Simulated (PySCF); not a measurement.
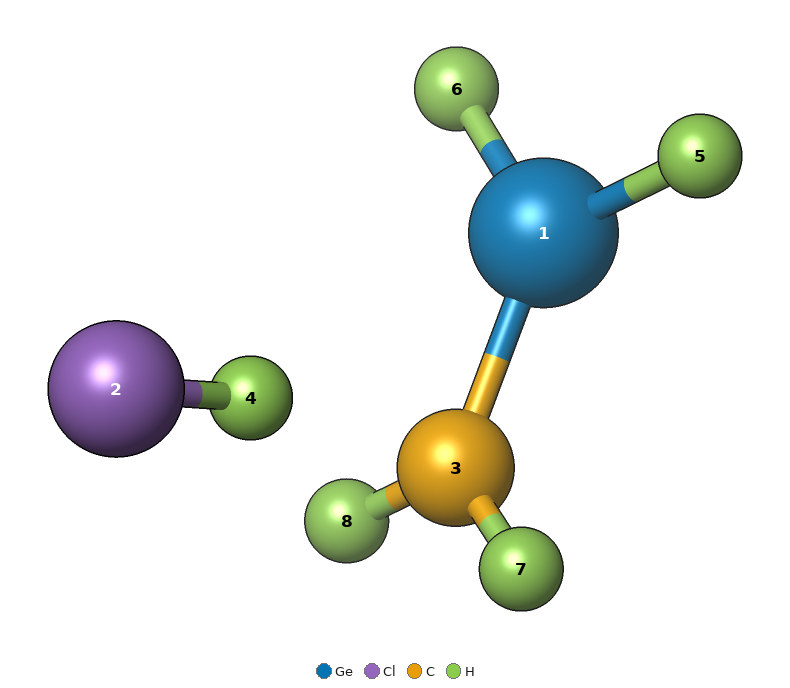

Numbered structure. The geometry was computed by an optimisation with PBE0-D4/def2-TZVP. No frequency run is at hand to confirm it as a minimum.

Give these bond angles: C3–Ge1–H5, H5–Ge1–H6, Ge1–C3–H7, H7–C3–H8.

```
    angle  degrees
C3–Ge1–H5    122.3
H5–Ge1–H6    115.3
Ge1–C3–H7    121.3
 H7–C3–H8    117.0
```

Time and hardware: the PBE0-D4/def2-TZVP run behind this (8 atoms in its input) needed 2.2 min of wall time on 4 threads of Arm Neoverse V2. The host was shared with other jobs.
